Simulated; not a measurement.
## Single-point calculation of GaN

- system: GaN (F-43m, 4 atoms in the cell)
- method: DFT, PBE, PAW with the program's default frozen-core files, scalar-relativistic, no spin polarisation

It belongs to a series of runs on one base structure; here: bulk in the slab's orientation, PAW files. Figures and captions count atoms from 1; the log counts them from 0 in places.

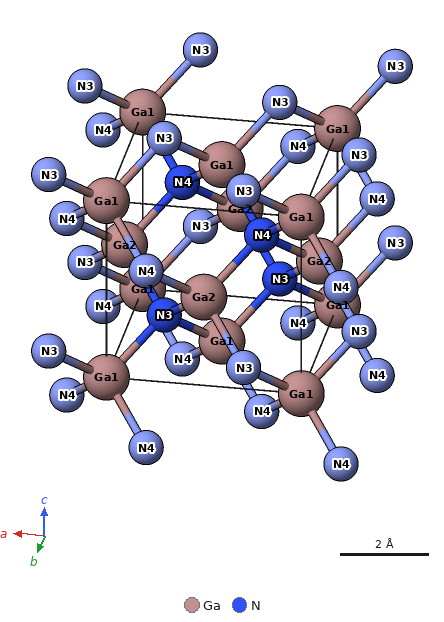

Fig. 1: The structure (ball-and-stick view of the cell 2 times as large as that of the calculation, set on its symmetry axes, seen at an oblique angle; neighbours outside the cell are drawn fainter; atoms are numbered from 1 in the order of the input). Near neighbours in the crystal (not all of them lie inside the picture): Ga has 4 N at 1.97 Å; N has 4 Ga at 1.97 Å.

**Input**
```yaml
crystal:
  lattice:
    - [-2.2742431745, 2.2742431745, 0.0]
    - [0.0, 0.0, 4.548486349]
    - [2.2742431745, 2.2742431745, 0.0]
  atoms:
    - { symbol: Ga, position: [0.0, 0.0, 0.0] }
    - { symbol: Ga, position: [0.5, 0.5, 0.5] }
    - { symbol: "N", position: [0.0, 0.25, 0.5] }
    - { symbol: "N", position: [0.5, 0.75, 0.0] }
kpoints:
  mp_grid: { grid: [8, 6, 8] }
scf:
  occupations: { method: fermi_dirac, width: 0.02 }
hamiltonian:
  xc: pbe
  pseudopotentials: { kind: paw }
output:
  forces: true
  stress: true
  eigenvalues: true
  write_density: true
  write_potential: true
  elf: true
  volumetric_format: npy
```

Launch command:
```bash
dft run input.yaml --threads 3 --pin off --max-ram 8192MiB --backend cpu --events-out ev --progress --plain --runs-dir out
```

**The program's output**
```
Engine: dft, x86_64-unknown-linux-gnu
Pseudopotentials: kind: paw
Pseudopotential: Ga, paw, valence charge 13, recommended cutoff 420 eV (normal), Ga.paw
Pseudopotential: N, paw, valence charge 5, recommended cutoff 420 eV (normal), N.paw
Functional definition: PBE
  parameter kappa = 0.804
  parameter beta = 0.06672455060314922
  exchange = pbe_x(kappa = kappa, mu = beta*pi^2/3)
  correlation = pbe_c(beta = beta)
Crystal: 4 atoms, lattice volume = 47.051 Å³
Basis set: ecut = 420 eV, 919 PW (Γ), exchange–correlation on 48×64×48 points (8 copies of the dense FFT grid, shifted against one another)
Bands: 22, of which v1, the nominal top of the filled ones, is band 18 counted from 1 (17 counted from 0)
Symmetry: 16 space group operations
Space group: F-43m (ITA 216), of the structure as read, at distance tolerance 3.6e-5 Å
k-points: 60 of 384 (time reversal used)
Non-local potential: Ga, projectors of the file, l = 0: 2, l = 1: 2, l = 2: 3, l = 3: 1
Non-local potential: N, projectors of the file, l = 0: 2, l = 1: 2, l = 2: 1
PAW form: soft (Blöchl's): semilocal exchange-correlation on the pseudo side does not see the compensation charge
PAW one-centre angular grid: Ga, 590 points (default); XC on 64 Gauss nodes
PAW one-centre angular grid: N, 110 points (default); XC on 64 Gauss nodes
Initial density: superposition of atomic densities (neutral atoms: chi_scale 0, normalization atom), corrected by the library's trained network
Initial wavefunctions: pseudopotential atomic-orbital guess
Functional: x = pbe(κ = 0.804, μ = 0.2195149727645171), c = pbe(β = 0.06672455060314922)
SCF iter   1: F=—  HF=-8335.814951 eV  |F-HF|=—  |Δ(HF+E_count)|=         —  Δρ=6.68e-4  dr2=1.00e-4  ethr=1.77e-3  ⟨swp⟩=5.4  Hψ=5361  notcnv=0
preconditioner: auto → none  [insulator: Δε(μ)=1.537 eV  Ē_g=16.321 eV  σ=0.020 eV  W_gap=1.00  n_scr=14 (ndim 8)  ℏωp=32.5 eV  f_vac=0.001  D(μ)=0.00/eV (n_scr^D=0)  ε∞_Penn≈5.0]
SCF iter   2: F=—  HF=-8335.815553 eV  |F-HF|=—  |Δ(HF+E_count)|=   6.02e-4  Δρ=3.46e-4  dr2=1.96e-5  ethr=2.79e-7  ⟨swp⟩=2.9  Hψ=3117  notcnv=0
SCF iter   3: F=—  HF=-8335.815680 eV  |F-HF|=—  |Δ(HF+E_count)|=   1.27e-4  Δρ=1.21e-4  dr2=2.32e-6  ethr=5.45e-8  ⟨swp⟩=2.0  Hψ=2396  notcnv=0
SCF iter   4: F=—  HF=-8335.815691 eV  |F-HF|=—  |Δ(HF+E_count)|=   1.02e-5  Δρ=2.83e-5  dr2=1.69e-7  ethr=6.45e-9  ⟨swp⟩=2.0  Hψ=2400  notcnv=0
iter 5 did not close the SCF: its close was put off for the readings that it lacked (scf_convergence_deferred on its scf_iter line)
SCF iter   5: F=-8335.815691 eV  HF=-8335.815691 eV  |F-HF|=4.18e-8  |Δ(HF+E_count)|=   5.78e-7  Δρ=1.05e-5  dr2=2.05e-8  ethr=4.71e-10  ⟨swp⟩=2.0  Hψ=2400  notcnv=0
SCF iter   6: F=-8335.815691 eV  HF=-8335.815691 eV  |F-HF|=1.22e-10  |Δ(HF+E_count)|=   4.88e-8  Δρ=2.28e-6  dr2=1.09e-9  ethr=5.69e-11  ⟨swp⟩=4.9  Hψ=7393  notcnv=0
SCF 1 converged in 6 iterations: F = -8335.815691 eV  dr2 = 1.09e-9
  greatest PAW one-centre occupation: 0.995 electrons in one spin orbital (limit 2), on the Ga atom at site 1 (counted from 0), in its partial waves of l = 2
SCF converged after 6 iterations
Free energy (F): -8335.815691 eV
Harris-Foulkes:  -8335.815691 eV  (|F-HF|=1.22e-10)
Internal energy: -8335.815691 eV  (E = F + TS)
E sigma→0 (E₀):  -8335.815691 eV
Fermi energy:    10.021036 eV
--- Per-component energies (eV) ---
  E_band       = -24.528120
  E_kinetic    = 492.001917
  E_local      = -3942.904326  (includes V_loc(G=0)·N_el)
  E_nonlocal   = 948.466076
  E_hartree    = 1809.987130
  E_xc         = -256.811288
  E_vxc        = -267.222547  (∫ρ·V_xc dr)
  E_paw        = -4240.642219  (= ΣΔE_a)
  E_vpaw       = -874.841955  (= ΣTr[D̂ρ^β])
  E_aug_tail   = 0.000062  (compensation charges beyond the density's cutoff)
  E_ewald      = -3145.913043
  E_smearing   = -0.000000  (= −TS)
  E_closure    = -0.000000  (closes the sum)
  Σ components = -8335.815691   (vs F -8335.815691, Δ=0.00e0)
--- Forces (eV/Å), atoms counted from 1 ---
  atom   1  Ga     0.00000000    -0.00000000     0.00000000
  atom   2  Ga     0.00000000    -0.00000000     0.00000000
  atom   3  N      0.00000000     0.00000000     0.00000000
  atom   4  N      0.00000000     0.00000000     0.00000000
  max |Σ_I F_I| component: 9.71e-17 eV/Å
--- Stress (GPa, compression-positive) ---
        0.004366      -0.000000      -0.000000
        0.000000       0.004366      -0.000000
        0.000000      -0.000000      -0.005981
  P = ⅓ Tr σ = 0.0009 GPa (0.009 kbar)
--- Band table (eV; the first three rows and the last of 60) ---
  k-point 0: bands = ["-6.4632", "-5.5253", "-4.2273", "-4.2273", "-4.2273", "-4.1451", "-3.9503", "-3.9503", "-3.9368", "-3.9368", "-3.8666", "-2.2384", "3.2255", "6.6313", "6.6313", "9.2383", "9.2384", "9.2384", "10.7791", "12.5848", "15.7394", "19.3767"]
  k-point 1: bands = ["-6.3565", "-5.5250", "-4.2163", "-4.2104", "-4.1858", "-4.1321", "-3.9731", "-3.9614", "-3.9416", "-3.9343", "-3.8767", "-2.1692", "3.3178", "6.0101", "6.7662", "8.1540", "8.9848", "9.1936", "11.7080", "13.1608", "16.1668", "18.8435"]
  k-point 2: bands = ["-6.0922", "-5.5321", "-4.1858", "-4.1756", "-4.1183", "-4.0271", "-3.9935", "-3.9918", "-3.9516", "-3.9071", "-3.9010", "-2.0947", "3.4837", "5.1312", "6.5532", "7.1425", "8.2499", "9.0371", "12.9909", "14.1887", "16.8788", "18.0635"]
  k-point 59: bands = ["-5.5213", "-5.5213", "-4.0890", "-4.0890", "-4.0692", "-4.0692", "-3.9285", "-3.9285", "-3.9260", "-3.9260", "-1.9814", "-1.9814", "3.6449", "3.6449", "5.6654", "5.6654", "5.7345", "5.7345", "15.4026", "15.4026", "17.3474", "17.3474"]
```

**File rho_z.tsv**
```
# z_ang	rho[e/angstrom^3]
# format = dft-planar-average/11
# lattice	-2.274243175	2.274243175	0.000000000
# lattice	0.000000000	0.000000000	4.548486349
# lattice	2.274243175	2.274243175	0.000000000
# sites	4
# site	31	0.000000000	0.000000000	0.000000000
# site	31	0.000000000	2.274243175	2.274243175
# site	7	1.137121587	1.137121587	1.137121587
# site	7	-1.137121587	1.137121587	3.411364762
0.000000	1.557053e0
0.134011	1.361303e0
0.268022	9.526509e-1
0.402033	6.079460e-1
0.536044	4.134807e-1
0.670055	3.261225e-1
0.804066	3.014271e-1
0.938077	3.261225e-1
1.072089	4.134807e-1
1.206100	6.079460e-1
1.340111	9.526509e-1
1.474122	1.361303e0
1.608133	1.557053e0
1.742144	1.361303e0
1.876155	9.526509e-1
2.010166	6.079460e-1
2.144177	4.134807e-1
2.278188	3.261225e-1
2.412199	3.014271e-1
2.546210	3.261225e-1
2.680221	4.134807e-1
2.814232	6.079460e-1
2.948243	9.526509e-1
3.082254	1.361303e0
```

**File v_z.tsv**
```
# z_ang	v_es[eV]	v_tot[eV]
# format = dft-planar-average/11
# xc	pbe
# density_cutoff_ev	1680
# datasets	Ga=:simpson_from_first_knot:soft	N=:simpson_from_first_knot:soft
# lattice	-2.274243175	2.274243175	0.000000000
# lattice	0.000000000	0.000000000	4.548486349
# lattice	2.274243175	2.274243175	0.000000000
# sites	4
# site	31	0.000000000	0.000000000	0.000000000
# site	31	0.000000000	2.274243175	2.274243175
# site	7	1.137121587	1.137121587	1.137121587
# site	7	-1.137121587	1.137121587	3.411364762
0.000000	2.320432e0	-9.124818e0
0.134011	2.675182e0	-8.685793e0
0.268022	3.671598e0	-7.487056e0
0.402033	5.075750e0	-5.805141e0
0.536044	6.546637e0	-3.996974e0
0.670055	7.652892e0	-2.603859e0
0.804066	8.044905e0	-2.102551e0
0.938077	7.652892e0	-2.603859e0
1.072089	6.546637e0	-3.996974e0
1.206100	5.075750e0	-5.805141e0
1.340111	3.671598e0	-7.487056e0
1.474122	2.675182e0	-8.685793e0
1.608133	2.320432e0	-9.124818e0
1.742144	2.675182e0	-8.685793e0
1.876155	3.671598e0	-7.487056e0
2.010166	5.075750e0	-5.805141e0
2.144177	6.546637e0	-3.996974e0
2.278188	7.652892e0	-2.603859e0
2.412199	8.044905e0	-2.102551e0
2.546210	7.652892e0	-2.603859e0
2.680221	6.546637e0	-3.996974e0
2.814232	5.075750e0	-5.805141e0
2.948243	3.671598e0	-7.487056e0
3.082254	2.675182e0	-8.685793e0
```

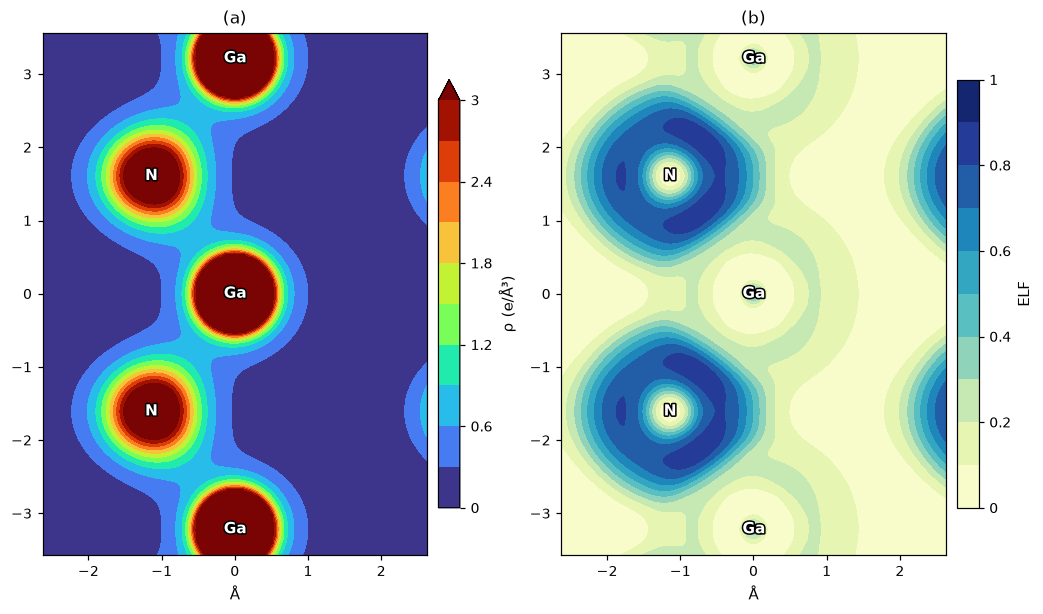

Fig. 2: (a) valence pseudo-density; (b) ELF on the (101) plane of the conventional cell. Atoms in the plane: Ga and N. Ga–N (1.97 Å): the density is about 0.71 e/Å³ at the midpoint; the ELF is about 0.45 at the midpoint. Away from the nuclei the density in this plane falls to 0.005 e/Å³ at its lowest. In a PAW calculation such maps are meaningful between the atoms, not at the nuclei.

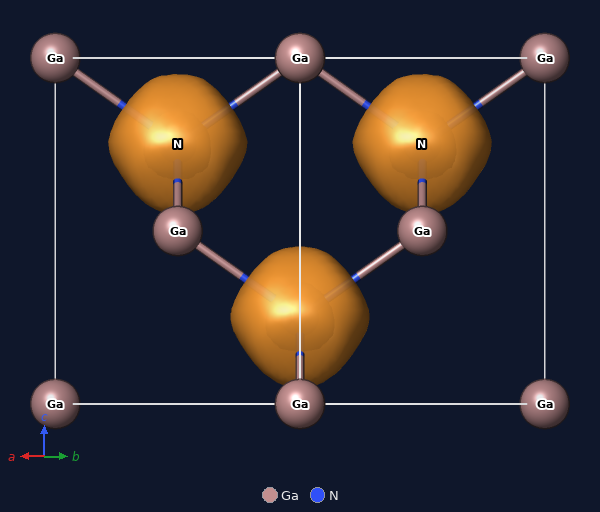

Fig. 3: Isosurface of the ELF at 0.7 (orange), seen along [110]. Only the valence region is drawn (cores and ρ < 0.01 e/Å³ removed). Sticks mark near contacts. The outline is the cell set on symmetry axes. Values along the shortest contacts: Ga–N (1.97 Å): the ELF is about 0.45 at the midpoint.

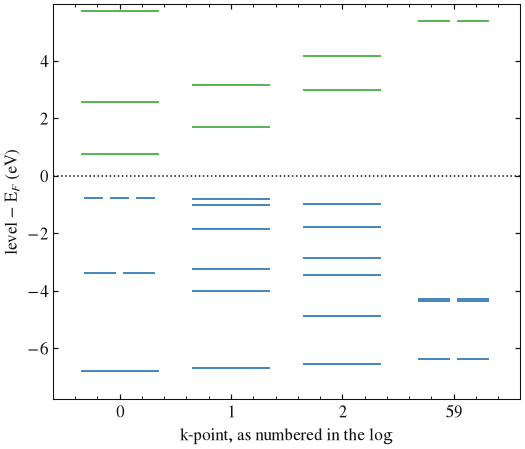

Fig. 4: Kohn–Sham levels near the Fermi level (dotted) at the few k-points that the log prints; levels within 0.02 eV of each other stand side by side. Among these points the highest filled and lowest empty levels are 1.54 eV apart, which is the gap on the mesh.

**Summary**

```csv
quantity,value
outcome,converged
space group (tolerance 0.01 Å),F-43m (216)
electrons treated,36
free energy,−8335.8157 eV
Fermi energy,10.021 eV
gap on the k-point mesh,1.54 eV
pressure,0.00 GPa
largest force (length of the vector),under 0.001 eV/Å
hardware,"3 threads of Intel Xeon (Sapphire Rapids), 64 GiB of memory available, shared host"
wall time,1.8 s (CPU time 4.6 s)
peak memory,0.43 GiB
```
